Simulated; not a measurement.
## Electronic structure of C2H8Si···HF in real space

```xyz
13

Si   -0.0877    0.4035    0.6853
F     2.4437   -0.7172   -1.2174
C    -0.6042   -1.3890    0.6987
C    -0.5758    1.2818   -0.8864
H    -0.6143    1.1183    1.8802
H     2.1973   -0.2698   -0.4394
H     1.4122    0.4694    0.8233
H    -1.6905   -1.4777    0.6181
H    -0.1546   -1.9217   -0.1427
H    -0.2920   -1.8829    1.6213
H    -0.1263    0.7909   -1.7529
H    -0.2466    2.3231   -0.8753
H    -1.6613    1.2714   -1.0126
```

The product side of a reaction path; geometry: PBE0-D4/def2-TZVP.

All numbers below come from RKS PBE0-D4/def2-TZVPP.

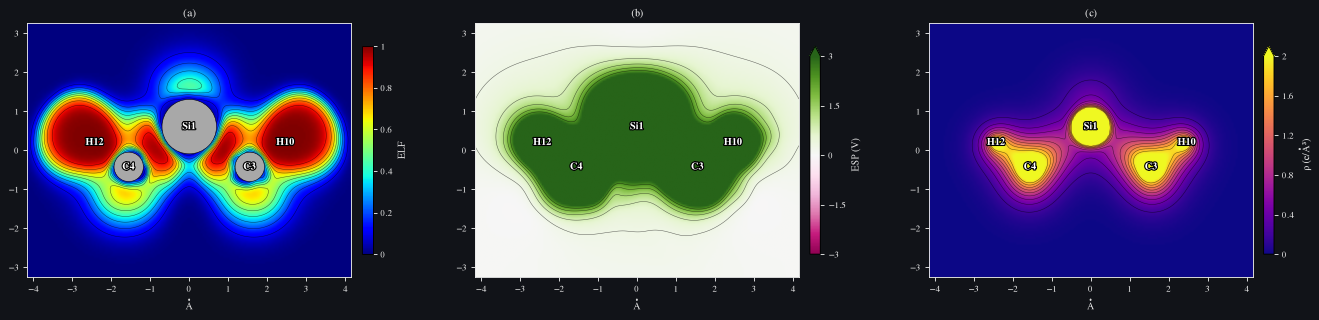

Figure 1. (a) electron localisation function; (b) molecular electrostatic potential; (c) total electron density on the plane of atoms Si1, C4 and H12. Grey discs cover the atomic cores in the ELF map.

Q: Read the bonding off the picture.

A:
- Atoms in the plane: Si, C and H.
- C–Si (1.87 Å): ρ is about 0.97 e/Å³ halfway; the ELF peaks at about 0.95 between the atoms; a covalent bond.
- C–H (1.09 Å): the density is about 1.9 e/Å³ at the midpoint; the ELF climbs to about 1 towards the hydrogen, as it does in any bond to H (an ordinary covalent bond to hydrogen).
- The potential has no marked negative region in this plane.

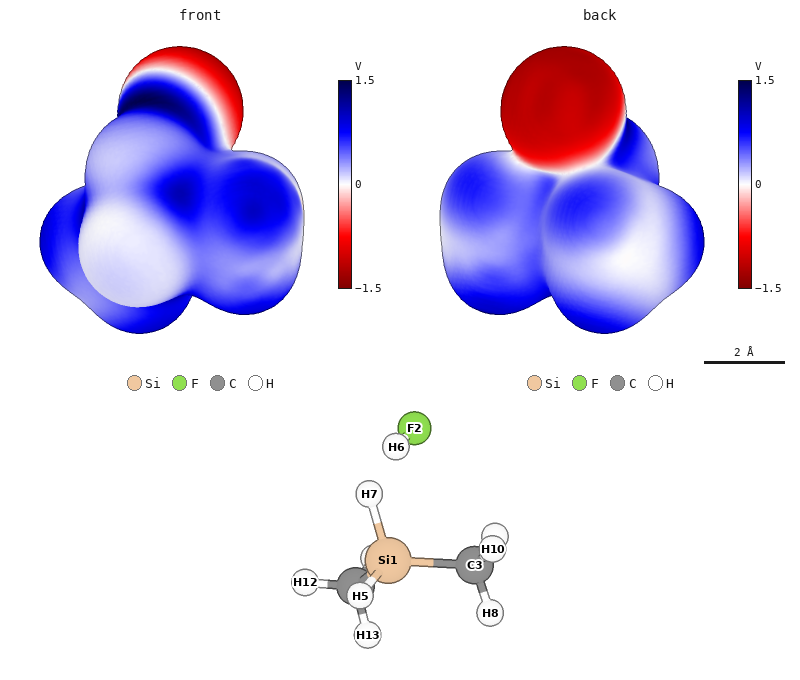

Figure 2. The electrostatic potential painted on the density surface at 0.002 e/bohr³, seen from the front and from behind; the colour scale runs from red (negative) to blue (positive). The bare structure is drawn below in the same view.

Q: Describe the electrostatic potential map.

A: The most negative region (about −1.2 V) lies over F2, the most positive (about +1.4 V) over H6.

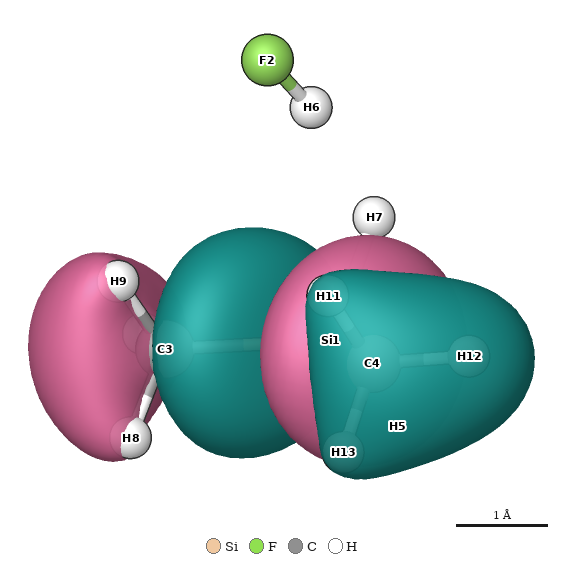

Figure 3. The HOMO at ±0.08 Å⁻³ᐟ² (teal and pink are the two phases), seen at an oblique angle.

Q: Where does this orbital lie, and at what energy?

A: Its weight (Hirshfeld) is mainly on C4 (about 25 %), C3 (about 25 %) and Si1 (about 25 %). Its energy is −9.17 eV.

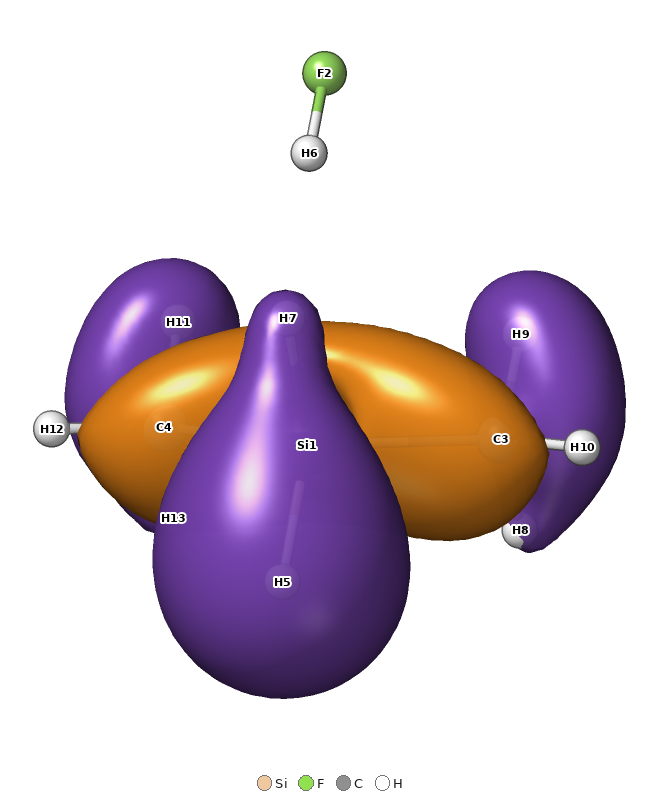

Figure 4. The HOMO−1 at ±0.1 Å⁻³ᐟ² (orange and purple are the two phases), seen at a tilt.

Q: Where does this orbital lie, and at what energy?

A: By Hirshfeld shares it lies mainly on Si1 (about 30 %), H5 (about 25 %), C4 (about 15 %) and C3 (about 15 %). Its energy is −9.30 eV.

Cost: the PBE0-D4/def2-TZVPP run behind this (13 atoms in its input) needed 4 s on 4 threads of AMD EPYC. Launch command: `dft run in.yaml --threads 4 --pin off --events-out ev --progress --plain --max-ram 9574MiB`. The host was shared with other jobs. The program was a development build.
